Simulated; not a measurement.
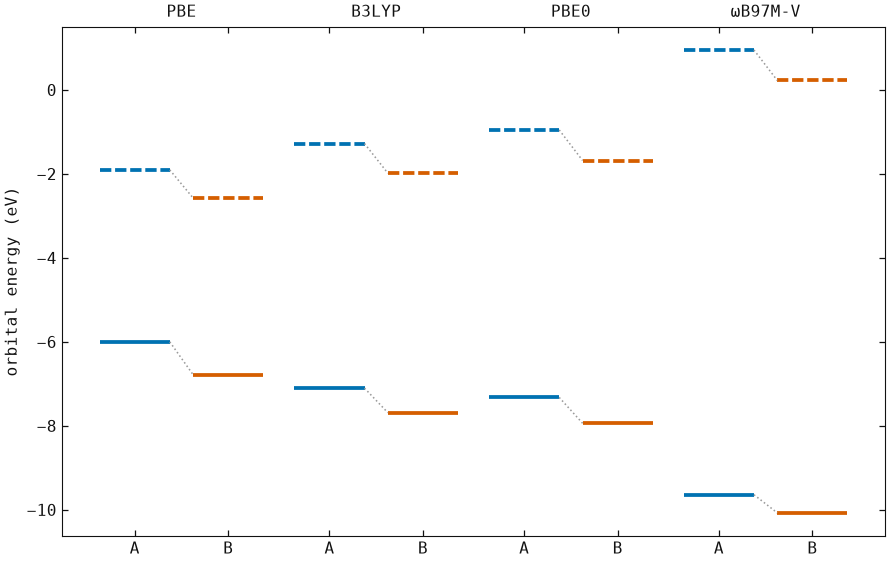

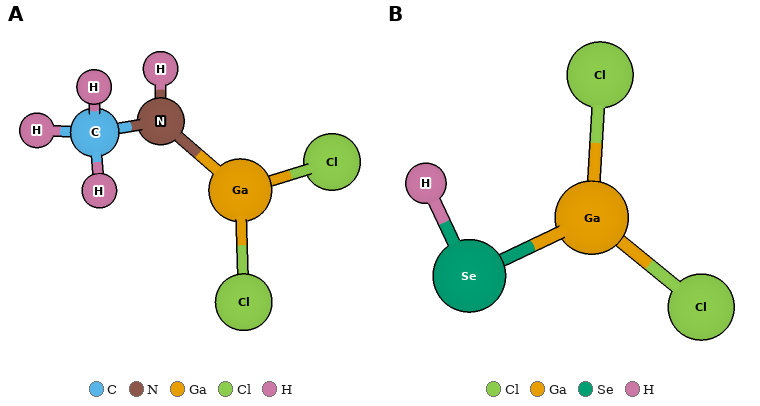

One change: A, CH₄Cl₂GaN (SMILES C[NH][Ga]([Cl])[Cl]), becomes B, GaHSeCl₂ (SMILES [Cl][Ga]([Cl])[SeH]). CH₄N (bound through N) on Ga is replaced by SeH. HOMO (solid) and LUMO (dashed) computed in def2-TZVPP at PBE0-D4/def2-TZVP geometries, both minima by their frequencies, gas phase. Empty levels above zero depend strongly on the basis.

### What does the change do to HOMO and LUMO?

PBE: the HOMO falls by 0.78 eV, the LUMO falls by 0.67 eV, and the separation goes from 4.09 to 4.21 eV. B3LYP: the HOMO falls by 0.58 eV, the LUMO falls by 0.71 eV, and the separation goes from 5.83 to 5.70 eV. PBE0: the HOMO falls by 0.62 eV, the LUMO falls by 0.73 eV, and the separation goes from 6.37 to 6.26 eV. ωB97M-V: the HOMO falls by 0.43 eV, the LUMO falls by 0.73 eV, and the separation goes from 10.59 to 10.30 eV.

### Do the functionals agree on the effect?

They agree on the direction for both levels; the HOMO shift lies between −0.78 and −0.43 eV and the LUMO shift between −0.73 and −0.67 eV, while the separations themselves differ by up to 6.5 eV between functionals.

Known limits of this run: one conformer of each flexible molecule.
